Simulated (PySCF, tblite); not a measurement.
# C2HCl2F3: bond homolysis, part 2 of 4

tblite 0.8.0 and PySCF 2.14.0. Atoms count from 0. The steps go on from the part before.

## (9) Single point (C2HClF3 radical): PBE0-D3(BJ)/def2-TZVP

Geometry: PBE0-D3(BJ)/def2-SVP.

What the job is given:

```
{"job": {"kind": "sp", "xc": "PBE0", "basis": "def2-TZVP", "d3": "d3bj", "grid": 2}, "charge": 0, "multiplicity": 2}
F      0.549485    -1.118175     1.239589
C      0.759411    -0.397652     0.137382
F      0.951155    -1.235195    -0.882887
F      1.896835     0.280559     0.328240
C     -0.386835     0.500241    -0.170967
Cl    -0.941892     1.567185     1.009423
H     -0.767149     0.591707    -1.188665
```

The program printed:

```text
coarse grid: 7680 points
cycle   1  E = -836.0191255984  dE =  9.898e-01  |g| = 6.194e-01  |ddm| = 1.633e+00
cycle   2  E = -835.8694916023  dE =  1.496e-01  |g| = 9.551e-01  |ddm| = 6.567e-01
cycle   3  E = -836.1433260867  dE = -2.738e-01  |g| = 4.409e-02  |ddm| = 3.957e-01
cycle   4  E = -836.1437433119  dE = -4.172e-04  |g| = 3.340e-02  |ddm| = 5.314e-02
cycle   5  E = -836.1442976331  dE = -5.543e-04  |g| = 7.074e-03  |ddm| = 2.519e-02
cycle   6  E = -836.1443278956  dE = -3.026e-05  |g| = 2.409e-03  |ddm| = 7.886e-03
cycle   7  E = -836.1443321736  dE = -4.278e-06  |g| = 1.117e-03  |ddm| = 3.155e-03
final grid: 74352 points
cycle   8  E = -836.1530451971  dE = -6.677e-05  |g| = 3.279e-03  |ddm| = 2.100e-02
cycle   9  E = -836.1530435055  dE =  1.692e-06  |g| = 3.982e-03  |ddm| = 4.046e-03
cycle  10  E = -836.1530487183  dE = -5.213e-06  |g| = 6.227e-04  |ddm| = 2.134e-03
cycle  11  E = -836.1530488325  dE = -1.142e-07  |g| = 1.211e-04  |ddm| = 4.306e-04
cycle  12  E = -836.1530488401  dE = -7.557e-09  |g| = 5.422e-05  |ddm| = 1.402e-04
converged SCF energy = -836.1530488401
```

It took 18 s on 1 thread of Intel Xeon at 2.50GHz, shared host; peak memory 0.62 GiB.

## (10) Relaxing the molecule with GFN2-xTB

This step treats C2Cl2F3 radical, labelled `FC(F)(F)[C](Cl)Cl` (the label fixes atoms and charge, not where charge and spin sit).

What the job is given:

```
{"job": {"kind": "relax", "xc": "GFN2-xTB", "basis": "xTB"}, "charge": 0, "multiplicity": 2}
F      0.170800    -1.054100     1.362600
C      0.518100    -0.537500     0.179700
F      0.605200    -1.538800    -0.684300
F      1.746700    -0.019600     0.311100
C     -0.437400     0.535000    -0.282200
Cl    -2.043200    -0.153100    -0.585100
Cl    -0.476300     1.883900     0.841500
```

The program printed:

```text
step      E/eV     max force
  0    -748.50220    1.949
  1    -748.58292    1.168
  2    -748.62341    0.507
  3    -748.63043    0.350
  4    -748.65132    0.443
  5    -748.65944    0.474
  6    -748.67510    0.371
  7    -748.68165    0.266
  8    -748.68727    0.192
  9    -748.69083    0.179
 10    -748.69241    0.094
 11    -748.69304    0.071
 12    -748.69343    0.047
 13    -748.69358    0.025
 14    -748.69361    0.014
 15    -748.69363    0.013
 16    -748.69364    0.012
 17    -748.69366    0.013
 18    -748.69366    0.006
```

The steps of the relaxation:

```tsv
step	energy from step 0 (eV)	largest force (eV/Å)
0	0.0000	1.9487
1	-0.0807	1.1685
2	-0.1212	0.5069
3	-0.1282	0.3496
4	-0.1491	0.4434
5	-0.1572	0.4745
6	-0.1729	0.3707
7	-0.1794	0.2658
8	-0.1851	0.1925
9	-0.1886	0.1793
10	-0.1902	0.0937
11	-0.1908	0.0709
12	-0.1912	0.0468
13	-0.1914	0.0249
14	-0.1914	0.0145
15	-0.1914	0.0130
16	-0.1914	0.0120
17	-0.1915	0.0127
18	-0.1915	0.0065
```

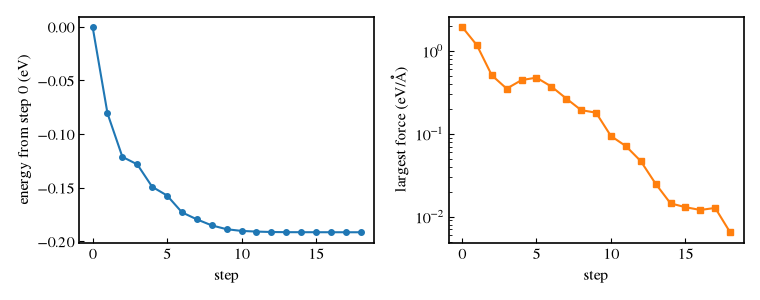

Energy and largest force along the relaxation.

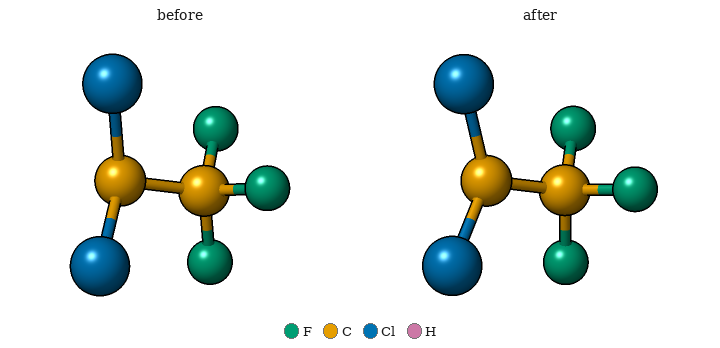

Before and after, at one scale.

Distances of close pairs at the start and the end, largest changes first:

```tsv
bond	before (Å)	after (Å)	change (Å)
C4–Cl5	1.773	1.694	-0.079
C4–Cl6	1.756	1.694	-0.062
F0–C1	1.337	1.353	+0.016
C1–C4	1.509	1.496	-0.013
C1–F2	1.325	1.335	+0.010
C1–F3	1.340	1.336	-0.004
```

The end geometry stands in the next job.

## (11) Harmonic vibrations with GFN2-xTB

What the job is given:

```
{"job": {"kind": "ir", "xc": "GFN2-xTB", "basis": "xTB"}, "charge": 0, "multiplicity": 2}
F      0.293003    -1.170524     1.399362
C      0.509524    -0.544369     0.219764
F      0.568228    -1.507202    -0.703414
F      1.725185     0.001135     0.310091
C     -0.529990     0.477963    -0.114162
Cl    -2.017382    -0.089961    -0.691624
Cl    -0.464676     1.948831     0.723136
```

The program printed:

```text
mode    cm-1     km/mol
  1      29.3      0.17
  2     131.2      0.95
  3     142.8      3.02
  4     219.2      0.45
  5     337.9      8.17
  6     371.2      4.04
  7     439.9     16.04
  8     497.1      0.56
  9     523.1     23.17
 10     650.7     20.01
 11     889.6      5.16
 12     907.7     87.55
 13     990.3    216.39
 14    1082.6    161.07
 15    1173.1    211.53
ZPE 50.157  H(298)-E 71.858  G(298)-E -37.951 kJ/mol  S 368.30 J/(mol K)
```

Which atoms move in the most intense modes:

```tsv
cm⁻¹	km/mol	atoms
338	8.2	F2 28 %, F3 28 %, F0 18 %, Cl6 12 %
440	16.0	F0 22 %, Cl5 18 %, Cl6 18 %, C4 16 %
523	23.2	C4 29 %, F0 24 %, F3 18 %, F2 17 %
651	20.0	F0 22 %, F2 20 %, F3 20 %, C1 17 %
908	87.5	C4 35 %, F0 24 %, C1 22 %
990	216.4	C1 61 %, C4 14 %
1083	161.1	C1 75 %, F2 12 %, F3 12 %
1173	211.5	C1 62 %, C4 29 %
```

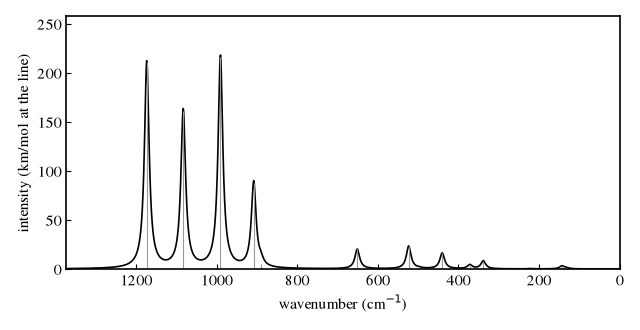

The infrared spectrum from these modes, unscaled. Lines are broadened to a width of 14 cm⁻¹ (Lorentzian).

## (12) Geometry optimisation at PBE0-D3(BJ)/def2-SVP

This step treats C2Cl2F3 radical, labelled `FC(F)(F)[C](Cl)Cl` (the label fixes atoms and charge, not where charge and spin sit).

The job, as its differences from that of step 11:

```diff
@@ -1,2 +1,2 @@
-{"job": {"kind": "ir", "xc": "GFN2-xTB", "basis": "xTB"}, "charge": 0, "multiplicity": 2}
+{"job": {"xc": "PBE0", "basis": "def2-SVP", "d3": "d3bj", "grid": 1, "kind": "geom"}, "charge": 0, "multiplicity": 2}
 F      0.293003    -1.170524     1.399362
```

The program printed:

```text
step   0  E = -1294.84858303  max force = 0.019418
step   1  E = -1294.84839281  max force = 0.016700
step   2  E = -1294.84889165  max force = 0.007293
step   3  E = -1294.84925713  max force = 0.004100
step   4  E = -1294.84935480  max force = 0.001737
step   5  E = -1294.84940090  max force = 0.000506
step   6  E = -1294.84942126  max force = 0.000938
step   7  E = -1294.84944615  max force = 0.001552
step   8  E = -1294.84946718  max force = 0.001008
step   9  E = -1294.84949230  max force = 0.000842
step  10  E = -1294.84950917  max force = 0.001070
step  11  E = -1294.84951849  max force = 0.000816
step  12  E = -1294.84952397  max force = 0.000317
optimisation converged
```

Wall time 2.4 min (1 thread of Intel Xeon at 2.50GHz, shared host); peak memory 0.47 GiB.

Along the way: (the energy doesn't fall at every step)

```tsv
step	energy from step 0 (eV)	largest force component (eV/Å)
0	0.0000	0.9985
1	0.0052	0.8587
2	-0.0084	0.3750
3	-0.0183	0.2108
4	-0.0210	0.0893
5	-0.0223	0.0260
6	-0.0228	0.0482
7	-0.0235	0.0798
8	-0.0241	0.0518
9	-0.0247	0.0433
10	-0.0252	0.0550
11	-0.0255	0.0420
12	-0.0256	0.0163
```

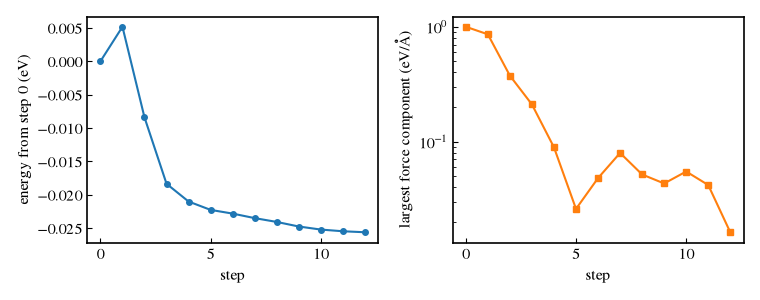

Energy and force, step by step.

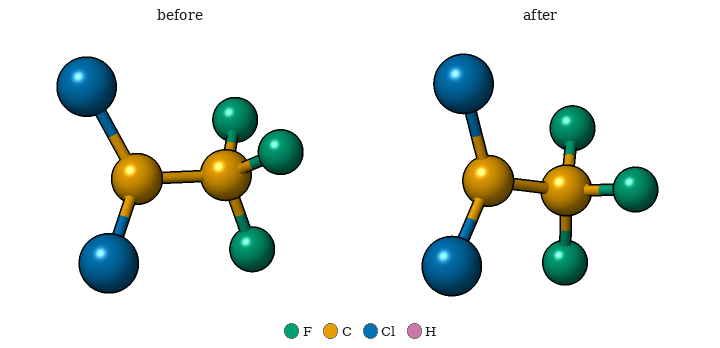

The geometry before (left) and after (right).

Close pairs (by a distance rule), those that changed most:

```tsv
bond	before (Å)	after (Å)	change (Å)
F0–C1	1.353	1.337	-0.015
C1–C4	1.496	1.504	+0.008
C1–F3	1.336	1.329	-0.007
C1–F2	1.335	1.328	-0.007
C4–Cl5	1.694	1.695	+0.001
C4–Cl6	1.694	1.695	+0.001
```

The final coordinates are the input of the step that follows.

```tsv
at the end point	value
point group (found at 0.08 Å tolerance)	Cs
rotational constants (GHz, main isotopes)	2.122, 1.659, 1.111
dipole moment (D)	1.14
⟨S²⟩	0.755
```

## (13) Single point (C2Cl2F3 radical): PBE0-D3(BJ)/def2-TZVP

Geometry: PBE0-D3(BJ)/def2-SVP.

What the job is given:

```
{"job": {"kind": "sp", "xc": "PBE0", "basis": "def2-TZVP", "d3": "d3bj", "grid": 2}, "charge": 0, "multiplicity": 2}
F      0.466134    -1.487696     0.957663
C      0.559431    -0.504276     0.055992
F      0.600370    -1.064244    -1.147954
F      1.706560     0.130042     0.272327
C     -0.594861     0.454930     0.149646
Cl    -2.071095    -0.002817    -0.546428
Cl    -0.582314     1.592482     1.405953
```

The program printed:

```text
coarse grid: 8680 points
cycle   1  E = -1295.4617908285  dE =  1.274e+00  |g| = 6.584e-01  |ddm| = 1.776e+00
cycle   2  E = -1295.2287821696  dE =  2.330e-01  |g| = 1.086e+00  |ddm| = 7.848e-01
cycle   3  E = -1295.6071222059  dE = -3.783e-01  |g| = 7.216e-02  |ddm| = 4.976e-01
cycle   4  E = -1295.6083596201  dE = -1.237e-03  |g| = 5.030e-02  |ddm| = 8.333e-02
cycle   5  E = -1295.6095969064  dE = -1.237e-03  |g| = 7.867e-03  |ddm| = 3.521e-02
cycle   6  E = -1295.6096342565  dE = -3.735e-05  |g| = 2.711e-03  |ddm| = 8.952e-03
cycle   7  E = -1295.6096404182  dE = -6.162e-06  |g| = 9.820e-04  |ddm| = 3.861e-03
final grid: 80720 points
cycle   8  E = -1295.6184224224  dE = -6.838e-05  |g| = 3.042e-03  |ddm| = 2.195e-02
cycle   9  E = -1295.6184218317  dE =  5.907e-07  |g| = 3.099e-03  |ddm| = 3.735e-03
cycle  10  E = -1295.6184247577  dE = -2.926e-06  |g| = 9.058e-04  |ddm| = 2.000e-03
cycle  11  E = -1295.6184250246  dE = -2.669e-07  |g| = 1.651e-04  |ddm| = 5.531e-04
cycle  12  E = -1295.6184250359  dE = -1.127e-08  |g| = 9.750e-05  |ddm| = 1.739e-04
cycle  13  E = -1295.6184250408  dE = -4.967e-09  |g| = 2.377e-05  |ddm| = 9.224e-05
converged SCF energy = -1295.6184250408
```

Wall time 32 s (1 thread of Intel Xeon at 2.50GHz, shared host); peak memory 0.69 GiB.

## (14) Relaxing the molecule with GFN2-xTB

This step treats CF3 radical, labelled `F[C](F)F` (the label fixes atoms and charge, not where charge and spin sit).

What the job is given:

```
{"job": {"kind": "relax", "xc": "GFN2-xTB", "basis": "xTB"}, "charge": 0, "multiplicity": 2}
F      0.170800    -1.054100     1.362600
C      0.518100    -0.537500     0.179700
F      0.605200    -1.538800    -0.684300
F      1.746700    -0.019600     0.311100
```

The program printed:

```text
step      E/eV     max force
  0    -442.07680    2.095
  1    -442.13728    0.938
  2    -442.17253    0.477
  3    -442.18301    0.152
  4    -442.18364    0.026
  5    -442.18365    0.007
```

The steps of the relaxation:

```tsv
step	energy from step 0 (eV)	largest force (eV/Å)
0	0.0000	2.0953
1	-0.0605	0.9381
2	-0.0957	0.4772
3	-0.1062	0.1520
4	-0.1068	0.0259
5	-0.1069	0.0071
```

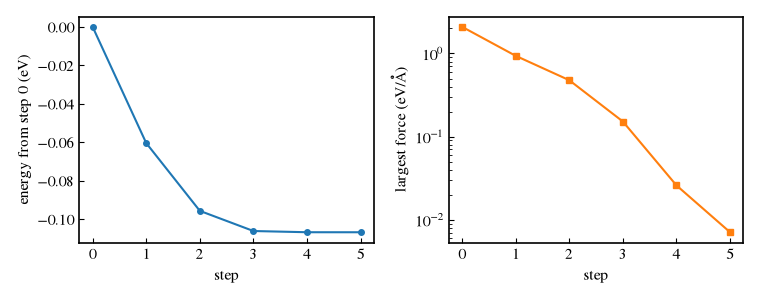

Energy and largest force along the relaxation.

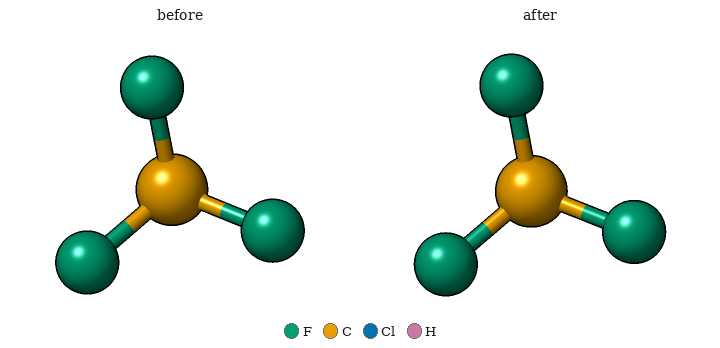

The geometry before (left) and after (right).

Distances of close pairs at the start and the end, largest changes first:

```tsv
bond	before (Å)	after (Å)	change (Å)
C1–F3	1.340	1.320	-0.020
F0–C1	1.337	1.320	-0.017
C1–F2	1.325	1.320	-0.005
```

The final coordinates are the input of the step that follows.

## (15) Infrared spectrum with GFN2-xTB

What the job is given:

```
{"job": {"kind": "ir", "xc": "GFN2-xTB", "basis": "xTB"}, "charge": 0, "multiplicity": 2}
F      0.142783    -1.036465     1.372092
C      0.574327    -0.591820     0.206552
F      0.581289    -1.536696    -0.715156
F      1.742387     0.014997     0.305518
```

The program printed:

```text
mode    cm-1     km/mol
  1     435.6     12.72
  2     436.0     12.73
  3     531.7     28.13
  4    1014.3      8.53
  5    1207.4    342.43
  6    1207.6    342.60
ZPE 28.905  H(298)-E 40.977  G(298)-E -38.861 kJ/mol  S 267.78 J/(mol K)
```

The strongest bands and the atoms that carry them (share of the mass-weighted mode):

```tsv
cm⁻¹	km/mol	atoms
436	12.7	F0 37 %, F3 32 %, F2 22 %
436	12.7	F2 38 %, F3 29 %, F0 24 %
532	28.1	C1 46 %, F2 18 %, F3 18 %, F0 18 %
1014	8.5	C1 36 %, F0 21 %, F3 21 %, F2 21 %
1207	342.4	C1 71 %, F2 19 %
1208	342.6	C1 71 %, F0 15 %, F3 14 %
```

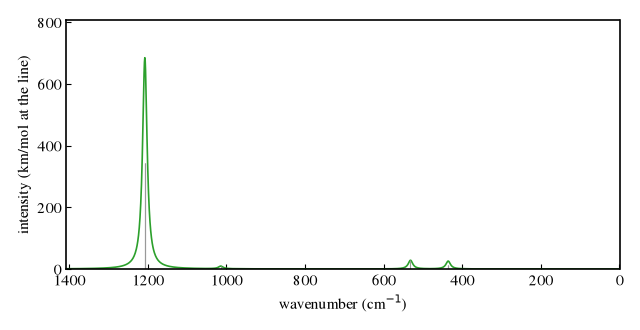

The infrared spectrum from these modes, unscaled. Lines are broadened to a width of 14 cm⁻¹ (Lorentzian).

## (16) Relaxing the molecule at PBE0-D3(BJ)/def2-SVP

This step treats CF₃ radical, labelled `F[C](F)F` (the label fixes atoms and charge, not where charge and spin sit).

What the job is given:

```
{"job": {"xc": "PBE0", "basis": "def2-SVP", "d3": "d3bj", "grid": 1, "kind": "geom"}, "charge": 0, "multiplicity": 2}
F      0.142783    -1.036465     1.372092
C      0.574327    -0.591820     0.206552
F      0.581289    -1.536696    -0.715156
F      1.742387     0.014997     0.305518
```

The program printed:

```text
step   0  E = -336.98255274  max force = 0.010127
step   1  E = -336.98289481  max force = 0.005217
step   2  E = -336.98299311  max force = 0.001745
step   3  E = -336.98301552  max force = 0.000190
step   4  E = -336.98301555  max force = 0.000144
optimisation converged
```

Run time: 9.5 s. Hardware: 1 thread of Intel Xeon at 2.50GHz, shared host.

Step by step:

```tsv
step	energy from step 0 (eV)	largest force component (eV/Å)
0	0.0000	0.5208
1	-0.0093	0.2683
2	-0.0120	0.0897
3	-0.0126	0.0098
4	-0.0126	0.0074
```

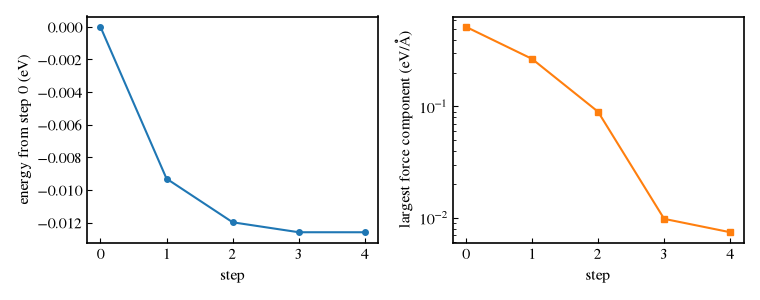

Energy and force, step by step.

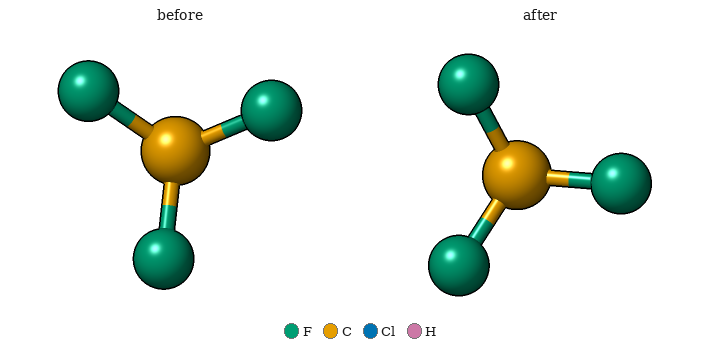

Before and after, at one scale.

Distances of close pairs at the start and the end, largest changes first:

```tsv
bond	before (Å)	after (Å)	change (Å)
C1–F3	1.320	1.310	-0.010
F0–C1	1.320	1.311	-0.009
C1–F2	1.320	1.311	-0.009
```

Final coordinates:

```xyz
4
charge 0, multiplicity 2
F     0.53191   -0.61641    1.51365
C     0.56803   -0.58316    0.20397
F     0.19079   -1.72585   -0.31532
F     1.75007   -0.22455   -0.23329
```

```tsv
at the end point	value
point group (found at 0.08 Å tolerance)	C3v
rotational constants (GHz, main isotopes)	10.970, 10.961, 5.670
dipole moment (D)	0.23
⟨S²⟩	0.752
```

[end of part 2 of 4]
